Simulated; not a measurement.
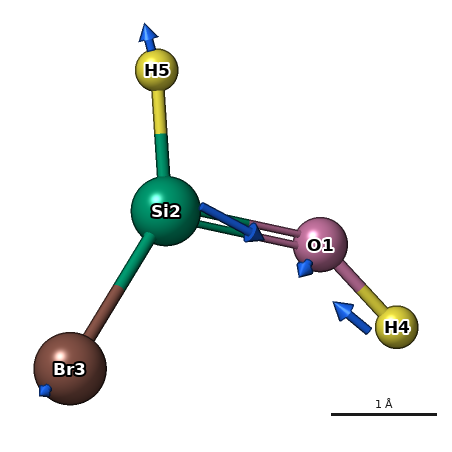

Arrows show the forces on the atoms, 0.1 Å of arrow for 1 eV/Å; forces under a tenth of the largest aren't drawn. State: charge +1, singlet. Level of theory: PBE0-D4/def2-TZVPP.

**On which atom is the force largest, and how large is it?**

On Si2: 7.64 eV/Å.

**Which bond do the forces act along most?**

O1–Si2, now 1.752 Å: the forces pull its atoms together, so a first step downhill shortens it.

List the force components in the frame of the picture (x right, y up, z towards the viewer), in eV/Å.

```csv
atom,Fx,Fy,Fz
O1,−0.99,−1.52,1.20
Si2,6.15,−3.28,−3.14
Br3,−0.94,−0.83,0.73
H4,−3.50,2.89,1.21
H5,−0.72,2.74,−0.01
```

Run time: the PBE0-D4/def2-TZVPP run behind this (5 atoms in its input) needed 1.1 s on 4 threads (processor not recorded). The program was a development build.
